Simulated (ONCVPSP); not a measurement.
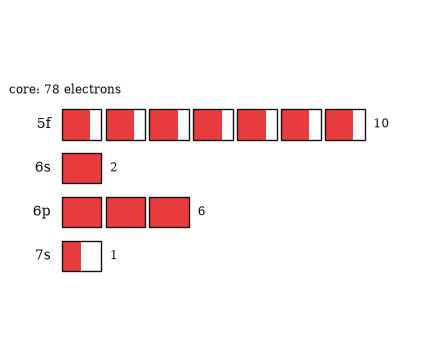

*The valence shells of the reference configuration: a box for each of the 2l + 1 orbitals, shaded by the share of the shell that is filled, with the electron count at the right.*

Run report: Cf, pseudopotential generation

- system: californium (Cf, Z = 98), core [Xe] 4f14 5d10, reference valence 5f10 6s2 6p6 7s1 (an ion of charge +1), valence charge 20.
- method: ONCV potential, Wu-Cohen, scalar-relativistic, made with ONCVPSP 4.0.1

### The input
```
# ATOM AND REFERENCE CONFIGURATION
# atsym  z   nc   nv     iexc    psfile
  Cf 98.00   13    4  -118130      upf
#
#   n    l    f
    1    0    2.00
    2    0    2.00
    2    1    6.00
    3    0    2.00
    3    1    6.00
    3    2   10.00
    4    0    2.00
    4    1    6.00
    4    2   10.00
    4    3   14.00
    5    0    2.00
    5    1    6.00
    5    2   10.00
    5    3   10.00
    6    0    2.00
    6    1    6.00
    7    0    1.00
#
# PSEUDOPOTENTIAL AND OPTIMIZATION
# lmax
    3
#
#   l,   rc,      ep,       ncon, nbas, qcut
    0    2.10    0.00    4    7    4.80
    1    2.20    0.00    5   10    5.10
    2    2.35    0.30    4    7    3.80
    3    1.35    0.00    4    8   15.10
#
# LOCAL POTENTIAL
# lloc, lpopt,  rc(5),   dvloc0
    3    5    1.35    0.00
#
# VANDERBILT-KLEINMAN-BYLANDER PROJECTORs
# l, nproj, debl
    0    2    3.40
    1    3    2.60
    2    2    0.90
    3    0    2.90
#
# MODEL CORE CHARGE
# icmod, fcfact, rcfact
    3    2.25    1.35
#
# LOG DERIVATIVE ANALYSIS
# epsh1, epsh2, depsh
   -4.00    5.00    0.02
#
# OUTPUT GRID
# rlmax, drl
    6.00    0.01
#
# TEST CONFIGURATIONS
# ncnf
    4
# nvcnf
#   n    l    f
    4
    5    3   10.00
    6    0    2.00
    6    1    6.00
    7    0    2.00
#
    4
    5    3   10.00
    6    0    2.00
    6    1    6.00
    7    0    0.00
#
    4
    5    3    9.00
    6    0    2.00
    6    1    6.00
    7    0    0.00
#
    4
    5    3   10.00
    6    0    2.00
    6    1    6.00
    7    0    1.50
#
```

Command:
```bash
oncvpsp.x < Cf.dat > Cf.out
```

### Output (extracts)
```
ONCVPSP  (Optimized Norm-Conservinng Vanderbilt PSeudopotential)
scalar-relativistic version 4.0.1

#   n    l    f        energy (Ha)
    1    0    2.00    -4.9917538E+03
    2    0    2.00    -9.5678366E+02
    2    1    6.00    -7.7443533E+02
    3    0    2.00    -2.4652037E+02
    3    1    6.00    -1.9670538E+02
    3    2   10.00    -1.5797690E+02
    4    0    2.00    -6.5225520E+01
    4    1    6.00    -4.9017787E+01
    4    2   10.00    -3.4275433E+01
    4    3   14.00    -1.9175550E+01
    5    0    2.00    -1.5036580E+01
    5    1    6.00    -9.8786443E+00
    5    2   10.00    -4.8890520E+00
    5    3   10.00    -3.9355844E-01
    6    0    2.00    -2.3163564E+00
    6    1    6.00    -1.1340747E+00
    7    0    1.00    -3.4134139E-01

Reference configufation results
  iterations    33
  all-electron total energy (Ha)   -3.29435769D+04

Begin loop to  construct optimized pseudo wave functions
and semi-local pseudopoentials for all angular momenta

Calculating optimized projector #   1

 for l=   0

    Fraction of norm inside rc  0.957804
    Optimizing pswf for qcut=   4.80 a_B^-1,  ecut=  11.52 Ha
    Residual kinetic energy error=  1.98D-04 Ha

    Energy error per electron        Cutoff
         Ha          eV             Ha
         0.01000     0.27211        6.86
         0.00100     0.02721        9.74
         0.00010     0.00272       16.52
         0.00001     0.00027       29.67

Calculating optimized projector #   2

 for l=   0

    Fraction of norm inside rc  0.079369
    Optimizing pswf for qcut=   4.80 a_B^-1,  ecut=  11.52 Ha
    Residual kinetic energy error=  2.28D-04 Ha

    Energy error per electron        Cutoff
         Ha          eV             Ha
         0.01000     0.27211        5.11
         0.00100     0.02721        9.62
         0.00010     0.00272       15.41
         0.00001     0.00027       33.75

   Wellstate for l =  1  n =  8
     eigenvalue =   1.4659
     asymptotic potential =   1.9659
     half-point radius =  3.8764

   Wellstate for l =  1  n =  9
     eigenvalue =   4.0659
     asymptotic potential =   4.5659
     half-point radius =  3.5566

Calculating optimized projector #   1

 for l=   1

    Fraction of norm inside rc  0.842928
    Optimizing pswf for qcut=   5.10 a_B^-1,  ecut=  13.00 Ha
    Residual kinetic energy error=  1.94D-04 Ha

    Energy error per electron        Cutoff
         Ha          eV             Ha
         0.01000     0.27211        4.47
         0.00100     0.02721       10.43
         0.00010     0.00272       20.68
         0.00001     0.00027       66.82

Calculating optimized projector #   2

 for l=   1

    Fraction of norm inside rc  0.123076
    Optimizing pswf for qcut=   5.10 a_B^-1,  ecut=  13.00 Ha
    Residual kinetic energy error=  6.12D-04 Ha

    Energy error per electron        Cutoff
         Ha          eV             Ha
         0.01000     0.27211        5.70
         0.00100     0.02721       12.01
         0.00010     0.00272       32.47
         0.00001     0.00027       78.55

Calculating optimized projector #   3

 for l=   1

    Fraction of norm inside rc  0.126117
    Optimizing pswf for qcut=   5.10 a_B^-1,  ecut=  13.00 Ha
    Residual kinetic energy error=  2.80D-03 Ha

    Energy error per electron        Cutoff
         Ha          eV             Ha
         0.01000     0.27211       11.32
         0.00100     0.02721       14.45
         0.00010     0.00272       36.22
         0.00001     0.00027       61.48

WARNING wellstate: moderately localized bound state found for n= 6 l=  2
WARNING scattering state with energy  0.05000000
WARNING will be used for the first projector

   Wellstate for l =  2  n =  7
     eigenvalue =   0.0500
     asymptotic potential =   0.5500
     half-point radius =  9.4942

   Wellstate for l =  2  n =  8
     eigenvalue =   0.9500
     asymptotic potential =   1.4500
     half-point radius =  5.7552

Calculating optimized projector #   1

 for l=   2

    Fraction of norm inside rc  0.125737
    Optimizing pswf for qcut=   3.79 a_B^-1,  ecut=   7.20 Ha
    Residual kinetic energy error=  5.07D-05 Ha

    Energy error per electron        Cutoff
         Ha          eV             Ha
         0.01000     0.27211        3.70
         0.00100     0.02721        5.40
         0.00010     0.00272        6.91
         0.00001     0.00027       10.40

Calculating optimized projector #   2

 for l=   2

    Fraction of norm inside rc  0.114799
    Optimizing pswf for qcut=   3.79 a_B^-1,  ecut=   7.20 Ha
    Residual kinetic energy error=  3.00D-04 Ha

    Energy error per electron        Cutoff
         Ha          eV             Ha
         0.01000     0.27211        4.78
         0.00100     0.02721        6.51
         0.00010     0.00272        8.26
         0.00001     0.00027       19.41

Calculating optimized projector #   1

 for l=   3

    Fraction of norm inside rc  0.700744
    Optimizing pswf for qcut=  15.10 a_B^-1,  ecut= 114.05 Ha
    Residual kinetic energy error=  2.12D-08 Ha

    Energy error per electron        Cutoff
         Ha          eV             Ha
         0.01000     0.27211       60.02
         0.00100     0.02721       72.81
         0.00010     0.00272       83.57
         0.00001     0.00027       92.31

Construct Vanderbilt / Kleinmman-Bylander projectors

B matrix Hermiticity error, ll=   0
   1   2    2.4669E-04

  Orthonormal projector coefficients  1.9890E+01  1.6431E+00

B matrix Hermiticity error, ll=   1
   1   2   -3.0977E-04
   1   3    5.3415E-04
   2   3    2.0618E-04

  Orthonormal projector coefficients  2.0471E+01  4.5560E+00  9.9374E-01

B matrix Hermiticity error, ll=   2
   1   2    3.4071E-05

  Orthonormal projector coefficients  8.3822E+00  5.1716E-01

Model core correction analysis
  based on d2Exc/dn_idn_j

d2excae - all-electron derivatives

   -1.490171D-02   -1.434504D-02   -1.081272D-02   -2.736417D-03
   -1.434494D-02   -2.068851D-02   -1.634037D-02   -1.511721D-03
   -1.081256D-02   -1.634031D-02   -1.877632D-02   -4.647377D-03
   -2.734592D-03   -1.509933D-03   -4.638513D-03   -4.313431D-02

d2excps - pseudofunction derivatives with no core correction

   -2.644790D-02   -2.276063D-02   -1.478896D-02   -3.464562D-03
   -2.275997D-02   -2.538230D-02   -1.719444D-02   -2.109994D-03
   -1.478890D-02   -1.719432D-02   -1.933746D-02   -4.764233D-03
   -3.462757D-03   -2.107783D-03   -4.755349D-03   -4.319635D-02

rms 2nd derivative error    4.556475E-03

rmatch, rhocmatch    0.9702   14.7039

Teter function model core charge with specified parameters

d2excps - pseudofunction derivatives with core correction

   -2.090172D-02   -1.866326D-02   -1.323346D-02   -3.088174D-03
   -1.866324D-02   -1.954479D-02   -1.572531D-02   -1.545624D-03
   -1.323334D-02   -1.572522D-02   -1.856483D-02   -4.661157D-03
   -3.086349D-03   -1.543835D-03   -4.652276D-03   -4.313548D-02

rms 2nd derivative error    2.336859E-03

Pseudoatom total energy -127.198824

Diagnostic tests using Vanderbilt-Kleinman-Bylander pseudopotentials
  1 or more projectors used as specified by nproj input data

   l    rcore       rmatch      e in        delta e   norm test  slope test

   0   2.1114376   2.1755454  -2.3163564   0.0000017   1.0001940   1.0001854
   0   2.1114376   2.1755454  -0.3413414   0.0000023   1.0000331   1.0000276

   1   2.2017303   2.2685796  -1.1340747  -0.0000012   1.0001196   1.0001264
   1   2.2017303   2.2685796   1.4659254   0.0000457   1.0003117   1.0003117
   1   2.2017303   2.2685796   4.0659254   0.0000380   1.0003874   1.0003874

   2   2.3514833   2.4228794   0.0500000   0.0000001   1.0000779   1.0000779
   2   2.3514833   2.4228794   0.9500000   0.0000385   0.9997423   0.9997423

   3   1.3562123   1.3973898  -0.3935584   0.0000082   1.0000050   0.9999887

 Testing for bound ghosts
   n   l    E NL Schr. Eq   E Basis Diag.   E Cutoff

       0                      -10.722949     42.80  WARNING - GHOST(-)
   1   0       -2.316355       -2.316221     42.80
   2   0       -0.341339       -0.321444     42.80

   2   1       -1.134076       -1.134068    127.52

   3   2       -0.236529       -0.230802     46.84

 Testing for highly-localized positive-energy ghosts
       l    <radius>/rc     E Basis Diag.   E Cutoff

       1        0.195669        0.912483    127.52  WARNING - GHOST(+)

       2        0.247597        0.881961     46.84  WARNING - GHOST(+)

Test configuration 0

   n   l     f        eae           eps        diff
   1   0  2.0000-4991.75377622
   2   0  2.0000 -956.78365782
   2   1  6.0000 -774.43533466
   3   0  2.0000 -246.52036668
   3   1  6.0000 -196.70537784
   3   2 10.0000 -157.97690063
   4   0  2.0000  -65.22552013
   4   1  6.0000  -49.01778737
   4   2 10.0000  -34.27543273
   4   3 14.0000  -19.17554973
   5   0  2.0000  -15.03658017
   5   1  6.0000   -9.87864426
   5   2 10.0000   -4.88905199
   5   3 10.0000   -0.39355844   -0.39355026    8.18D-06
   6   0  2.0000   -2.31635643   -2.31635472    1.71D-06
   6   1  6.0000   -1.13407465   -1.13407587   -1.22D-06
   7   0  1.0000   -0.34134139   -0.34133906    2.33D-06

    Total energies and differences
      AE_ref= -3.29435769D+04  AE_tst= -3.29435769D+04  dif=  0.00D+00
      PS_ref= -1.27198824D+02  PS_tst= -1.27198824D+02  dif=  0.00D+00
      PSP excitation error=  0.00D+00

Test configuration 1

   n   l     f        eae           eps        diff
   1   0  2.0000-4991.50952880
   2   0  2.0000 -956.54037928
   2   1  6.0000 -774.19203814
   3   0  2.0000 -246.27794570
   3   1  6.0000 -196.46296221
   3   2 10.0000 -157.73446075
   4   0  2.0000  -64.98296984
   4   1  6.0000  -48.77521534
   4   2 10.0000  -34.03286844
   4   3 14.0000  -18.93307681
   5   0  2.0000  -14.79391272
   5   1  6.0000   -9.63575901
   5   2 10.0000   -4.64575527
   5   3 10.0000   -0.14950459   -0.14932617    1.78D-04
   6   0  2.0000   -2.07037332   -2.07062610   -2.53D-04
   6   1  6.0000   -0.88830859   -0.88847825   -1.70D-04
   7   0  2.0000   -0.14700151   -0.14700926   -7.75D-06

    Total energies and differences
      AE_ref= -3.29435769D+04  AE_tst= -3.29438191D+04  dif= -2.42D-01
      PS_ref= -1.27198824D+02  PS_tst= -1.27441305D+02  dif= -2.42D-01
      PSP excitation error=  1.99D-04

Test configuration 2

   n   l     f        eae           eps        diff
   1   0  2.0000-4992.03588449
   2   0  2.0000 -957.06425563
   2   1  6.0000 -774.71595098
   3   0  2.0000 -246.79966855
   3   1  6.0000 -196.98466968
   3   2 10.0000 -158.25622943
   4   0  2.0000  -65.50500932
   4   1  6.0000  -49.29730438
   4   2 10.0000  -34.55493525
   4   3 14.0000  -19.45491540
   5   0  2.0000  -15.31619013
   5   1  6.0000  -10.15854693
   5   2 10.0000   -5.16949662
   5   3 10.0000   -0.67430687   -0.67463307   -3.26D-04
   6   0  2.0000   -2.59996960   -2.59969865    2.71D-04
   6   1  6.0000   -1.41536232   -1.41508003    2.82D-04

    Total energies and differences
      AE_ref= -3.29435769D+04  AE_tst= -3.29431288D+04  dif=  4.48D-01
      PS_ref= -1.27198824D+02  PS_tst= -1.26750422D+02  dif=  4.48D-01
      PSP excitation error= -3.12D-04

Test configuration 3

   n   l     f        eae           eps        diff
   1   0  2.0000-4992.60733073
   2   0  2.0000 -957.64453700
   2   1  6.0000 -775.29580932
   3   0  2.0000 -247.38908587
   3   1  6.0000 -197.57409303
   3   2 10.0000 -158.84538969
   4   0  2.0000  -66.09280400
   4   1  6.0000  -49.88470799
   4   2 10.0000  -35.14232779
   4   3 14.0000  -20.04331835
   5   0  2.0000  -15.90077915
   5   1  6.0000  -10.73950510
   5   2 10.0000   -5.74301499
   5   3  9.0000   -1.20831881   -1.20849130   -1.72D-04
   6   0  2.0000   -3.11900119   -3.12526932   -6.27D-03
   6   1  6.0000   -1.89231990   -1.89277954   -4.60D-04

    Total energies and differences
      AE_ref= -3.29435769D+04  AE_tst= -3.29421911D+04  dif=  1.39D+00
      PS_ref= -1.27198824D+02  PS_tst= -1.25814205D+02  dif=  1.38D+00
      PSP excitation error=  1.12D-03

Test configuration 4

   n   l     f        eae           eps        diff
   1   0  2.0000-4991.62637480
   2   0  2.0000 -956.65681469
   2   1  6.0000 -774.30848199
   3   0  2.0000 -246.39401374
   3   1  6.0000 -196.57902817
   3   2 10.0000 -157.85053707
   4   0  2.0000  -65.09909536
   4   1  6.0000  -48.89135082
   4   2 10.0000  -34.14900093
   4   3 14.0000  -19.04916990
   5   0  2.0000  -14.91009604
   5   1  6.0000   -9.75203978
   5   2 10.0000   -4.76222074
   5   3 10.0000   -0.26636006   -0.26624915    1.11D-04
   6   0  2.0000   -2.18805698   -2.18819043   -1.33D-04
   6   1  6.0000   -1.00602449   -1.00612455   -1.00D-04
   7   0  1.5000   -0.24165180   -0.24165613   -4.33D-06

    Total energies and differences
      AE_ref= -3.29435769D+04  AE_tst= -3.29437223D+04  dif= -1.45D-01
      PS_ref= -1.27198824D+02  PS_tst= -1.27344388D+02  dif= -1.46D-01
      PSP excitation error=  1.19D-04
```

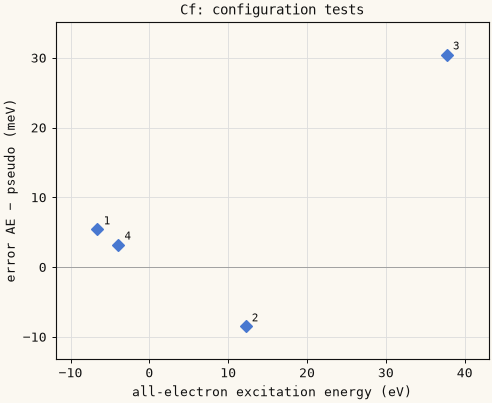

*Errors, all-electron minus pseudo, of the energies of valence configurations relative to the unpolarised reference 5f10 6s2 6p6 7s1. Points: 1 = 5f10 6s2 6p6 7s2; 2 = 5f10 6s2 6p6 7s0; 3 = 5f9 6s2 6p6 7s0; 4 = 5f10 6s2 6p6 7s1.5.*

- Worst configuration: 5f9 6s2 6p6 7s0 (charge +3): the error is +30 meV on an all-electron energy of +37.71 eV relative to the reference, or 0.081 %.
- Errors in meV: 5f10 6s2 6p6 7s2: +5.4; 5f10 6s2 6p6 7s0: -8.5; 5f9 6s2 6p6 7s0: +30; 5f10 6s2 6p6 7s1.5: +3.2. The potential isn't sound: its ghost test gives GHOST(-) flagged for s at -291.8 eV; GHOST(+) flagged for p at 24.8 eV, d at 24.0 eV.

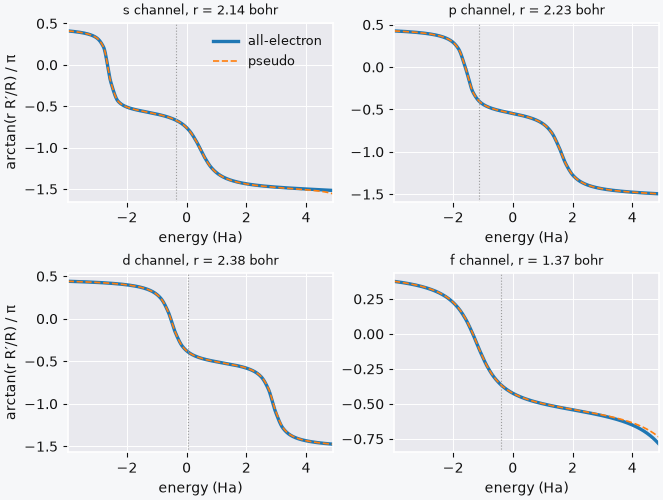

*Unwrapped phase arctan(r R′/R) in units of π against energy, all-electron (solid) and pseudo (dashed); the pseudo phase is matched to the all-electron one at the reference energy. Here R(r) is the radial function. The dotted line marks the reference energy of the channel.*

- Ghost states: the plot shows none: the two phases stay within 0.16 rad of each other in all channels drawn. The separate test gives: GHOST(-) flagged for s at -291.8 eV; GHOST(+) flagged for p at 24.8 eV, d at 24.0 eV. The bound ghosts lie below the range of the plot.
- Poles, where the radial function vanishes at the test radius: s: all-electron at -2.1 and 4.0 Ha, pseudo at -2.1 and 3.7 Ha; p: all-electron at -0.6 Ha, pseudo at -0.6 Ha; d: all-electron at 0.9 Ha, pseudo at 0.9 Ha; f: all-electron at 1.0 Ha, pseudo at 1.0 Ha.
- Range over which the phases agree within 0.05 rad: s: up to about 4.4 Ha; p: over the whole range drawn; d: over the whole range drawn; f: up to about 4.0 Ha.

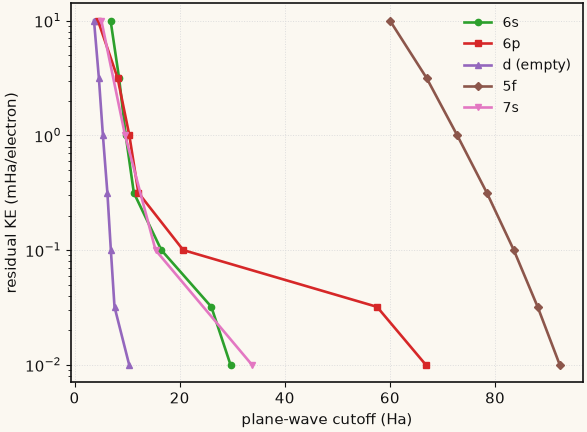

*Residual kinetic energy of the pseudo-waves (the first of each channel, and further valence shells) beyond the plane-wave cutoff, as the generator prints it.*

- Cutoffs for the occupied states: 73 Ha for 1 mHa and 84 Ha for 0.1 mHa per electron. The first is set by 5f.
- Hardest wave at 1 mHa per electron: 5f, with rc = 1.35 bohr and qcut = 15.1 1/bohr. The optimisation minimises, but can't always remove, the kinetic energy above qcut²/2 = 114.0 Ha, and a larger rc would as a rule soften the wave at some cost in transferability.
- Cutoffs for 1 mHa per electron: 5f: 73 Ha; 6p: 10 Ha; 6s: 9.7 Ha; 7s: 9.6 Ha; d (empty): 5.4 Ha.

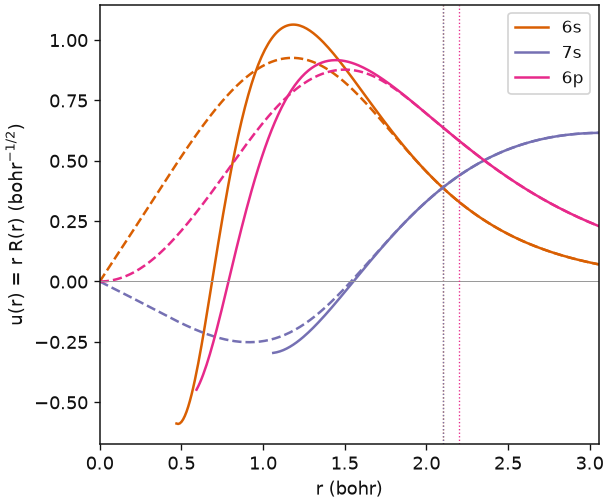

*Partial waves u(r) = r R(r), all-electron (solid) and pseudo (dashed). Dotted lines mark the matching radii. The innermost oscillations of some all-electron curves aren't drawn.*

Pseudo-waves: 6s has no node; 7s has a node at about 1.5 bohr; 6p has no node. A node in 7s is expected, since a lower shell of the same l is also in the valence and the two must stay orthogonal.

### Results in brief

- outcome: generated, with a ghost state
- cutoffs needed: 73 Ha and 84 Ha (the cutoffs at which the residual kinetic energy of the hardest occupied pseudo-wave falls to 1 and 0.1 mHa per electron)
- ghost test: GHOST(-) flagged for s at -291.8 eV; GHOST(+) flagged for p at 24.8 eV, d at 24.0 eV
- largest excitation error: +30 meV (all-electron minus pseudo) for 5f9 6s2 6p6 7s0, out of 4 test configurations
- rms error of d²Exc/dni dnj: 4.56 mHa without and 2.34 mHa with the model core
- range over which the phases arctan(r R′/R) at the test radius agree within 0.05 rad (a looser test near the poles than one of phase shifts): s: up to about 4.4 Ha; p: over the whole range computed; d: over the whole range computed; f: up to about 4.0 Ha
- hardware: 1 CPU thread, shared host
- wall time: 8.8 s

### Remarks

The potential has a bound ghost state, so it can't be used as it stands. Warnings of the program, in the generation or the tests: wellstate: moderately localized bound state found for n= 6 l= 2.
